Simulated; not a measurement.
## GeH4: single-point calculation

System: GeH4.
Method: NEVPT2/6-31G*, RHF.

The geometry comes from this level: PBE0-D4/def2-TZVP.

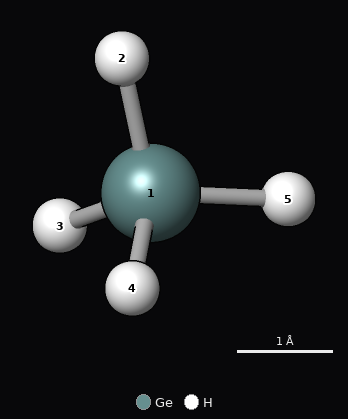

Fig. 1: The structure as given in the input (ball-and-stick view, seen at a tilt; atoms are numbered from 1 in the order of the input). Sticks mark near contacts. Bond lengths as drawn: Ge–H 1.53 Å.

Key numbers:

| quantity | value |
| --- | --- |
| outcome | converged |
| total energy | −2077.640576 hartree |
| SCF energy | −2077.380391 hartree |
| correlation energy | −0.260184 hartree |
| basis functions | 43 |
| SCF solution under orbital rotations | stable |
| hardware | 1 thread of Arm Neoverse V2, 24 GiB of memory available, shared host |
| wall time | 1.6 s |
| peak memory | 0.089 GiB |

Input file:
```yaml
basis:
  gaussian:
    orbitals: "6-31G*"
crystal:
  periodic: [false, false, false]
  atoms:
    - {symbol: Ge, position_ang: [0.000100, 0.000100, -0.000000]}
    - {symbol: H, position_ang: [1.148100, -0.756300, 0.680600]}
    - {symbol: H, position_ang: [-1.238800, -0.030000, 0.904200]}
    - {symbol: H, position_ang: [-0.329200, -0.669100, -1.340600]}
    - {symbol: H, position_ang: [0.419800, 1.455400, -0.244100]}
correlation:
  method: sc_nevpt2
  active_space:
    window: {electrons: 2, orbitals: 3}
```

Command:
```bash
dft run input.yaml --threads 1 --pin off --max-ram 2610MiB --events-out events.jsonl --progress --plain --runs-dir runs
```

What the program printed:
```
Functional definition: HF
  name "HF"
  exchange = exact_x
  correlation = 0
438 factors; integrals over basis functions are off by at most 3.6e-4 eV
mean field evaluation 1: about -56527.9871 eV, gradient 8.8e0 eV
mean field evaluation 2: about -56527.9994 eV, gradient 8.9e0 eV
mean field evaluation 4: about -56528.3972 eV, gradient 1.6e0 eV
mean field evaluation 8: about -56528.4002 eV, gradient 5.6e-5 eV
mean field -56528.40021153 eV, -2077.3803914481 hartree, gradient 7.2e-7 eV, S^2 0.000000; 0 other end points of the search recorded, 0 dependent functions left out
reference -56528.40021153 eV, -2077.3803914481 hartree; 18, 18 occupied and 25, 25 virtual orbitals, 438 factors
state -56528.87241759 eV, -2077.3977447005 hartree
state -56528.87241759 eV, -2077.3977447005 hartree; corrected -56535.48018194 eV, -2077.6405755616 hartree
state -56528.87237564 eV, -2077.3977431590 hartree
state -56528.87237564 eV, -2077.3977431590 hartree; corrected -56535.48016813 eV, -2077.6405750541 hartree
state -56528.87241759 eV, -2077.3977447005 hartree; corrected -56535.48018194 eV, -2077.6405755616 hartree
state -56528.87239269 eV, -2077.3977437856 hartree
state -56528.87239269 eV, -2077.3977437856 hartree; corrected -56535.48017485 eV, -2077.6405753009 hartree
state -56528.87241759 eV, -2077.3977447005 hartree; corrected -56535.48018194 eV, -2077.6405755616 hartree
Total energy: -56535.48018194 eV, -2077.6405755616 hartree
```
